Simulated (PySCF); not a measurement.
C5H7Cl: NMR shielding calculation

The run: NMR shielding calculation of C5H7Cl. Method and program: GIAO LC-wPBE/pcseg-1 NMR shielding, non-relativistic, gas phase (PySCF 2.14.0).

The geometry comes from this level: GFN2-xTB. It belongs to a series of runs on one base structure; here: LC-wPBE/pcseg-1; guess sap. Figures and captions count atoms from 1; the log counts them from 0 in places.

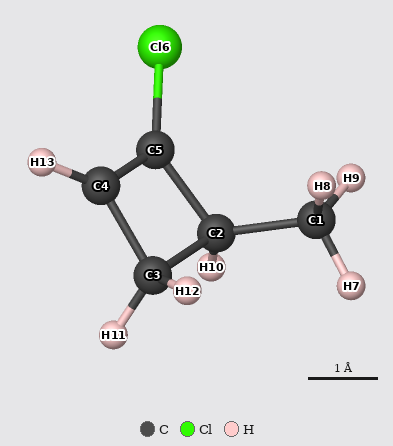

Figure 1. The structure (ball-and-stick view, seen at a tilt; atoms are numbered from 1 in the order of the input). Bond lengths as drawn: C–C 1.33 to 1.56 Å, C–Cl 1.71 Å and C–H 1.07 to 1.09 Å.

The input
```
{"job": {"kind": "nmr", "xc": "LC-wPBE", "basis": "pcseg-1", "pop": false, "scf": {"guess": "sap"}}, "charge": 0, "multiplicity": 1}
C      1.405677    -0.750316     0.252527
C      0.238904    -0.165464    -0.522924
C     -1.185235    -0.500482     0.007792
C     -1.345670     0.977401     0.260669
C     -0.129128     1.260098    -0.195458
Cl     0.775949     2.694615    -0.380985
H      1.465158    -1.824666     0.093550
H      1.286683    -0.558334     1.316162
H      2.337937    -0.298033    -0.077550
H      0.362109    -0.352470    -1.591233
H     -1.864781    -0.914993    -0.734345
H     -1.193067    -1.122759     0.899940
H     -2.158925     1.555889     0.654127
```

The first line tells a small driver script what to run in PySCF; the rest is the geometry in Å.

Machine: 1 CPU thread, shared host.

Launch command:
```bash
OMP_NUM_THREADS=1 python <driver script> task.json out
```

Output
```
final grid: 105392 points
cycle   1  E = -566.1882787511  dE =  7.738e+01  |g| = 9.154e+00  |ddm| = 4.658e+01
cycle   2  E = -393.5159630577  dE =  1.727e+02  |g| = 1.623e+01  |ddm| = 4.916e+01
cycle   3  E = -625.6604637428  dE = -2.321e+02  |g| = 7.115e+00  |ddm| = 1.689e+01
cycle   4  E = -642.5744569545  dE = -1.691e+01  |g| = 3.921e+00  |ddm| = 2.010e+01
cycle   5  E = -643.1984738446  dE = -6.240e-01  |g| = 4.958e+00  |ddm| = 2.769e+01
cycle   6  E = -653.3188523088  dE = -1.012e+01  |g| = 1.977e+00  |ddm| = 1.888e+01
cycle   7  E = -653.9078708449  dE = -5.890e-01  |g| = 1.391e+00  |ddm| = 1.688e+00
cycle   8  E = -654.4069649180  dE = -4.991e-01  |g| = 6.927e-01  |ddm| = 1.830e+00
cycle   9  E = -654.5792921676  dE = -1.723e-01  |g| = 1.207e-01  |ddm| = 1.363e+00
cycle  10  E = -654.5848985520  dE = -5.606e-03  |g| = 7.314e-02  |ddm| = 2.894e-01
cycle  11  E = -654.5862420425  dE = -1.343e-03  |g| = 1.493e-02  |ddm| = 7.938e-02
cycle  12  E = -654.5863601963  dE = -1.182e-04  |g| = 9.120e-03  |ddm| = 3.872e-02
cycle  13  E = -654.5863843408  dE = -2.414e-05  |g| = 2.745e-03  |ddm| = 1.449e-02
cycle  14  E = -654.5863882390  dE = -3.898e-06  |g| = 6.288e-04  |ddm| = 8.369e-03
cycle  15  E = -654.5863884121  dE = -1.731e-07  |g| = 1.476e-04  |ddm| = 1.730e-03
cycle  16  E = -654.5863884222  dE = -1.012e-08  |g| = 6.166e-05  |ddm| = 5.178e-04
cycle  17  E = -654.5863884239  dE = -1.700e-09  |g| = 1.714e-05  |ddm| = 1.699e-04
cycle  18  E = -654.5863884241  dE = -1.783e-10  |g| = 4.703e-06  |ddm| = 6.174e-05
converged SCF energy = -654.5863884241

GIAO shielding tensors (ppm)
atom      isotropic    diamagn.    paramagn.     s11        s22        s33       span
  0 C      182.026     245.426     -63.400    167.331    180.630    198.118     30.787
  1 C      155.897     245.510     -89.613    143.231    150.764    173.695     30.464
  2 C      167.813     248.104     -80.291    149.620    172.652    181.165     31.545
  3 C       61.694     254.871    -193.176    -43.014     72.474    155.624    198.637
  4 C       48.711     255.102    -206.391    -54.656     70.857    129.932    184.588
  5 Cl     770.087    1148.061    -377.974    543.299    755.362   1011.601    468.302
  6 H       30.601      29.013       1.589     26.373     27.870     37.560     11.187
  7 H       31.122      29.345       1.776     27.622     29.233     36.511      8.888
  8 H       30.405      28.773       1.631     25.805     28.854     36.554     10.750
  9 H       29.294      30.542      -1.248     26.193     27.896     33.793      7.599
 10 H       29.479      29.606      -0.127     26.047     26.939     35.452      9.405
 11 H       30.083      30.109      -0.026     26.349     28.692     35.210      8.861
 12 H       25.899      31.912      -6.013     23.974     24.522     29.203      5.229
```

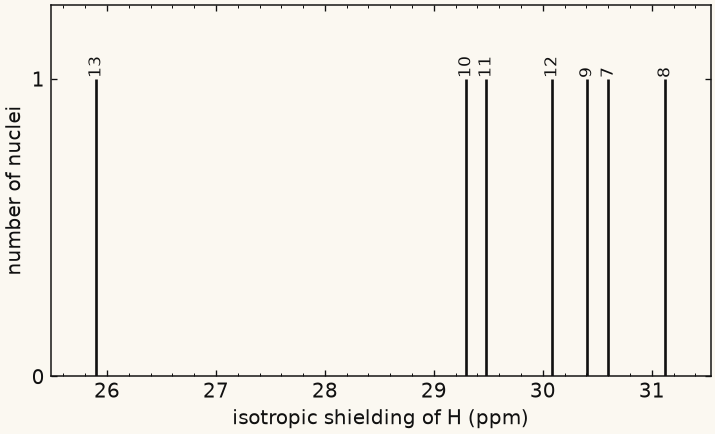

Figure 2. Isotropic shieldings of the hydrogen nuclei in this fixed geometry, labelled by atom number; shielding grows to the right, so chemical shift grows to the left. The least shielded is H13 (25.9 ppm), the most shielded H8 (31.1 ppm).

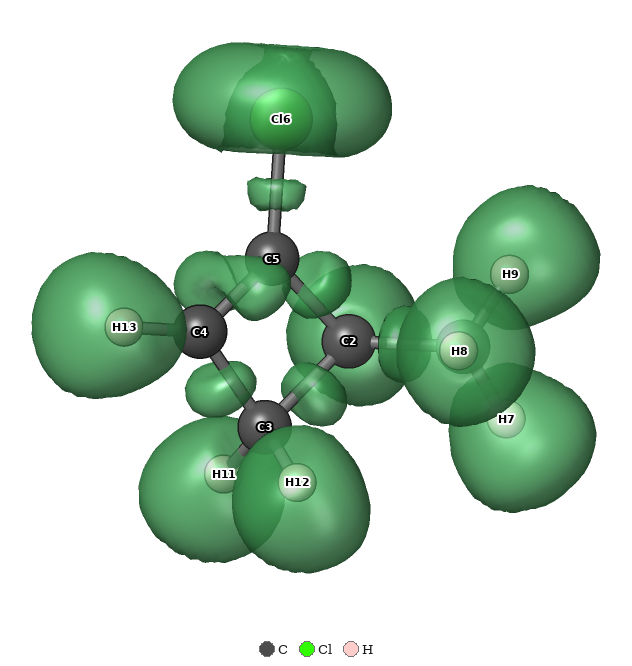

Figure 3. Isosurface of the electron localisation function at 0.8 (green), seen face on. Only the valence region is drawn (cores and ρ < 0.01 e/Å³ removed). Values along the shortest contacts: C–C (1.33 Å): the ELF peaks at about 0.90 between the atoms (a double or triple bond).

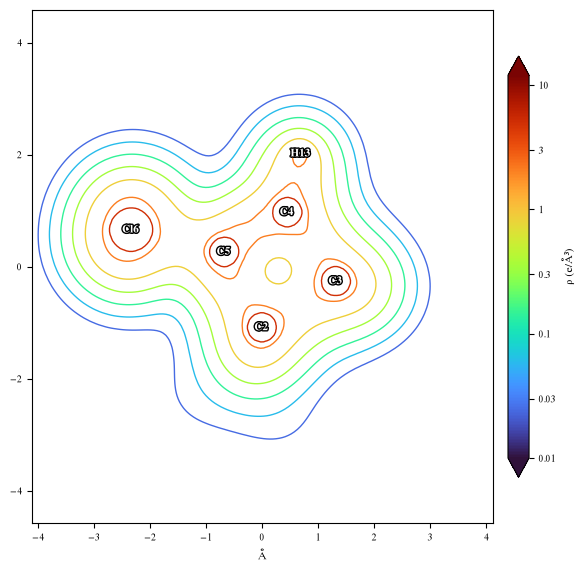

Figure 4. Electron density on the plane of atoms C4, C5 and Cl6. Atoms in the plane: C, Cl and H. C–C (1.33 Å): ρ is about 2.3 e/Å³ halfway. C–Cl (1.71 Å): ρ at the midpoint is about 1.5 e/Å³. C–H (1.07 Å): ρ is about 2 e/Å³ halfway. C–C (1.51 Å): ρ is about 1.7 e/Å³ halfway.

Key numbers

| quantity | value |
| --- | --- |
| outcome | converged |
| total energy | −654.586388 hartree |
| HOMO | −9.75 eV |
| LUMO | 2.46 eV |
| dipole moment | 1.79 D |
| isotropic shielding, C | 48.7 to 182.0 ppm |
| isotropic shielding, Cl | 770.1 ppm |
| isotropic shielding, H | 25.9 to 31.1 ppm |
| wall time | 26 s |
| peak memory | 0.68 GiB |

Notes

Settings chosen away from the usual ones: LC-wPBE/pcseg-1; guess sap.

Hardware: one thread of Arm Neoverse V2. The machine was shared with other jobs.
